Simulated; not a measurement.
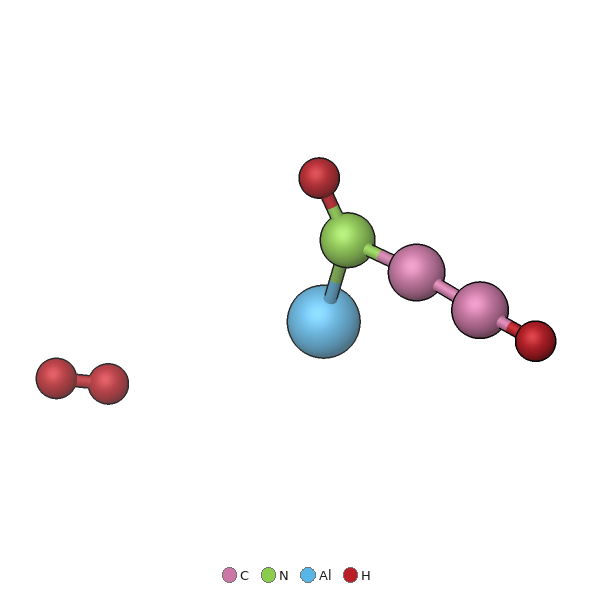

The picture comes from a calculation with the program.

Every bond is drawn as one stick, whatever its order.

Describe the molecule.

The species is C2H4AlN. Judged by distances it falls into 2 fragments: C2H2AlN, H2. This geometry has C1 symmetry. Coordination: 2 C linear; 1 N trigonal planar.

Time and hardware: a run of the calculation behind this (8 atoms in its input) needed 46 s of wall time on 2 threads of Intel Xeon Platinum 8259CL. The host was shared, so the time is rough. The program was a development build.
